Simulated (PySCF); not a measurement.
# 1,5,5-trimethylcyclopentadiene (C₈H₁₂): a tour of settings, part 3 of 3

PySCF 2.14.0. Atoms count from 0. Earlier steps stand in the parts before.

## 5. NMR shieldings: HF/pcSseg-0

What the job is given:

```
{"job": {"kind": "nmr", "xc": "HF", "basis": "pcSseg-0", "pop": false, "scf": {"conv": 1e-07}}, "charge": 0, "multiplicity": 1}
C      1.771652    -0.422616    -1.128717
C      0.738503     0.409091    -0.458474
C      0.672940     1.746307    -0.391579
C     -0.502940     2.143697     0.358513
C     -1.162238     1.051816     0.754147
C     -0.445935    -0.183696     0.277757
C     -0.001363    -1.043423     1.465031
C     -1.341228    -1.004143    -0.656170
H      2.525833     0.208635    -1.592749
H      1.321128    -1.049542    -1.898676
H      2.261380    -1.080446    -0.410221
H      1.372336     2.443120    -0.820070
H     -0.773019     3.167813     0.548720
H     -2.069878     1.003509     1.327315
H      0.530396    -1.926360     1.117375
H      0.654177    -0.471733     2.118042
H     -0.868379    -1.365601     2.037404
H     -2.236521    -1.324436    -0.127770
H     -0.813536    -1.887310    -1.009700
H     -1.638455    -0.404005    -1.513214
```

Method: GIAO HF/pcSseg-0 NMR shielding, non-relativistic, gas phase.

Standard output:

```text
final grid: 154128 points
cycle   1  E = -309.0414404388  dE =  2.168e+00  |g| = 4.260e-01  |ddm| = 4.368e+00
cycle   2  E = -309.1118496655  dE = -7.041e-02  |g| = 1.344e-01  |ddm| = 9.972e-01
cycle   3  E = -309.1172403654  dE = -5.391e-03  |g| = 5.686e-02  |ddm| = 2.843e-01
cycle   4  E = -309.1182395946  dE = -9.992e-04  |g| = 1.169e-02  |ddm| = 1.397e-01
cycle   5  E = -309.1182815718  dE = -4.198e-05  |g| = 2.987e-03  |ddm| = 2.036e-02
cycle   6  E = -309.1182870466  dE = -5.475e-06  |g| = 7.550e-04  |ddm| = 7.147e-03
cycle   7  E = -309.1182875999  dE = -5.533e-07  |g| = 3.502e-04  |ddm| = 2.321e-03
cycle   8  E = -309.1182876984  dE = -9.852e-08  |g| = 9.305e-05  |ddm| = 1.094e-03
converged SCF energy = -309.1182876984

GIAO shielding tensors (ppm)
atom      isotropic    diamagn.    paramagn.     s11        s22        s33       span
  0 C      185.337     237.545     -52.208    174.278    181.579    200.154     25.877
  1 C       30.993     264.419    -233.426    -98.357     24.456    166.880    265.237
  2 C       60.065     262.199    -202.134    -57.312     87.853    149.655    206.967
  3 C       55.566     266.655    -211.089    -72.602     72.329    166.971    239.573
  4 C       35.830     259.929    -224.099    -87.122     42.627    151.985    239.107
  5 C      152.202     239.104     -86.902    140.709    146.366    169.530     28.821
  6 C      177.183     243.247     -66.064    162.538    167.873    201.137     38.599
  7 C      177.173     243.252     -66.080    162.579    167.845    201.094     38.515
  8 H       31.494      29.185       2.309     25.980     30.349     38.152     12.172
  9 H       31.945      28.322       3.623     26.529     31.180     38.127     11.598
 10 H       31.944      28.321       3.623     26.528     31.180     38.123     11.595
 11 H       27.895      32.716      -4.821     25.964     25.969     31.752      5.788
 12 H       27.613      31.511      -3.898     25.609     26.314     30.916      5.306
 13 H       27.374      33.319      -5.945     25.992     26.829     29.301      3.310
 14 H       32.492      31.067       1.425     27.926     30.909     38.641     10.714
 15 H       33.119      30.637       2.482     28.129     29.879     41.348     13.220
 16 H       32.355      32.625      -0.270     27.785     29.738     39.543     11.758
 17 H       32.350      32.617      -0.267     27.777     29.738     39.537     11.760
 18 H       32.488      31.062       1.426     27.925     30.907     38.632     10.707
 19 H       33.116      30.634       2.482     28.126     29.878     41.343     13.217
```

Wall time 3.4 s (1 thread of Intel Xeon Platinum 8488C, shared host); peak memory 0.55 GiB.

In short: δ C1 171.5, C4 166.6, C3 146.9, C2 142.4, H13 6.60, H12 6.36 ppm.

## 6. Excited states and response: wB97X/def2-SVP

Same as in step 5 but for these lines:

```diff
@@ -1,2 +1,2 @@
-{"job": {"kind": "nmr", "xc": "HF", "basis": "pcSseg-0", "pop": false, "scf": {"conv": 1e-07}}, "charge": 0, "multiplicity": 1}
+{"job": {"kind": "uv", "xc": "wB97X", "basis": "def2-SVP", "nstates": 1, "ntriplets": 5, "tda": false}, "charge": 0, "multiplicity": 1}
 C      1.771652    -0.422616    -1.128717
```

Level: TDDFT wB97X/def2-SVP, vertical, gas phase, core orbitals frozen in the response.

Standard output:

```text
coarse grid: 16128 points
cycle   1  E = -311.6600613885  dE =  1.566e+00  |g| = 2.787e-01  |ddm| = 4.628e+00
cycle   2  E = -311.6837493594  dE = -2.369e-02  |g| = 1.253e-01  |ddm| = 6.182e-01
cycle   3  E = -311.6876373580  dE = -3.888e-03  |g| = 3.967e-02  |ddm| = 2.115e-01
cycle   4  E = -311.6880937020  dE = -4.563e-04  |g| = 1.371e-02  |ddm| = 7.551e-02
cycle   5  E = -311.6881423678  dE = -4.867e-05  |g| = 2.470e-03  |ddm| = 1.848e-02
cycle   6  E = -311.6881461727  dE = -3.805e-06  |g| = 1.101e-03  |ddm| = 6.625e-03
final grid: 154128 points
cycle   7  E = -311.7427890150  dE = -8.787e-05  |g| = 2.757e-03  |ddm| = 4.069e-02
cycle   8  E = -311.7427909145  dE = -1.900e-06  |g| = 1.306e-03  |ddm| = 5.697e-03
cycle   9  E = -311.7427912474  dE = -3.329e-07  |g| = 7.651e-04  |ddm| = 2.277e-03
cycle  10  E = -311.7427913973  dE = -1.499e-07  |g| = 1.079e-04  |ddm| = 9.795e-04
cycle  11  E = -311.7427914013  dE = -4.001e-09  |g| = 3.593e-05  |ddm| = 1.970e-04
cycle  12  E = -311.7427914020  dE = -7.205e-10  |g| = 1.869e-05  |ddm| = 8.592e-05
converged SCF energy = -311.7427914020

Static polarisability (au): isotropic 79.963, principal 60.602 85.545 93.740

Singlet excitations
state   eV       nm        f      main configurations
  1   5.1876    239.0   0.09719   H->L 0.98

Triplet excitations (Tamm-Dancoff, eV): 3.1273 5.1727 7.1188 7.2156 7.3659
```

Run time: 24 s. Hardware: 1 thread of Intel Xeon Platinum 8488C, shared host; peak memory 0.87 GiB.

Key values: HOMO -8.20 eV, LUMO 1.95 eV; lowest singlet 5.19 eV.

## 7. Comparing the runs: NMR shifts

Shifts (ppm) of some atoms, chosen among heavy atoms and hydrogens apart, means over like atoms, with basis size and wall time:

```tsv
run	C1	C4	C3	C2	C5	H8	H14	functions	time
PBE0/pcSseg-1	164.3	155.2	135.9	131.9	55.5	2.02	1.09	196	29 s
HF/pcSseg-0	171.5	166.6	146.9	142.4	50.3	2.18	1.32	96	3.4 s
```

## 8. Side by side: electronic excitations

Excitations and ground-state properties, with basis size and wall time:

```tsv
run	lowest singlet (eV)	brightest (eV)	f	gap (eV)	α (Å³)	μ (D)	functions	time
PBE0/def2-SVPD	4.89	4.89	0.090	5.62	13.49	0.63	256	43 s
wB97X/def2-SVP	5.19	5.19	0.097	10.16	11.85	0.63	172	24 s
```

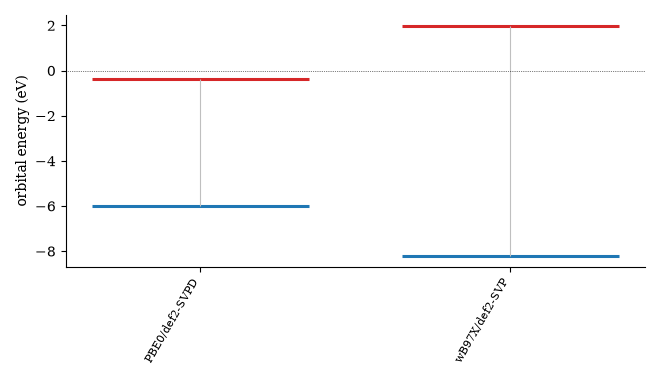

HOMO (blue) and LUMO (red) run by run.

## 9. What came out

This closing draws on all 3 parts.

```
                                                               quantity                                             value
13C shifts against TMS (PBE0/pcSseg-1, means over atoms taken as alike)  164.3, 155.2, 135.9, 131.9, 55.5, 24.1, 15.3 ppm
 1H shifts against TMS (PBE0/pcSseg-1, means over atoms taken as alike)                  6.53, 6.49, 6.20, 2.02, 1.09 ppm
                                        lowest singlet (PBE0/def2-SVPD)                       4.89 eV (253 nm), f = 0.090
                                                         lowest triplet                                           2.97 eV
                         largest coupling of the table (PBE0/def2-SVPD)                          1J(C,H) C3–H12, 209.5 Hz
                                               range of the shift of C4                                155.2 to 166.6 ppm
                                            range of the lowest singlet                                   4.89 to 5.19 eV
```

**Reading.** Single values in the summary come from the first sound run of each kind (PBE0/pcSseg-1; PBE0/def2-SVPD; PBE0/def2-SVPD), which need not be the best level. At PBE0/pcSseg-1: Shielding is most anisotropic at C1 (span 226 ppm, paramagnetic term -240 ppm). The first singlet state (HOMO→LUMO 0.98) lies at 4.89 eV and is bright. The lowest triplet lies 1.92 eV below the lowest singlet (triplets in Tamm-Dancoff, singlets in full TDDFT). In the run at PBE0/def2-SVPD, the largest coupling of the table is C3–H12, 209.5 Hz, of which the Fermi-contact term gives 208.6 Hz. Couplings across rotatable bonds belong to this one conformer; where others are populated, the observed values are averages. In ppm, C4 moves most: its shift spreads over 11.5 ppm, from 155.2 (PBE0/pcSseg-1) to 166.6 (HF/pcSseg-0). The lowest singlet runs from 4.89 eV (PBE0/def2-SVPD) to 5.19 eV (wB97X/def2-SVP), while the orbital gap spans 5.62 to 10.16 eV. The lowest state need not be the same one in every run. The runs solved for a few states only, so the brightest column depends on that window. Couplings from bases without tight functions are rough.
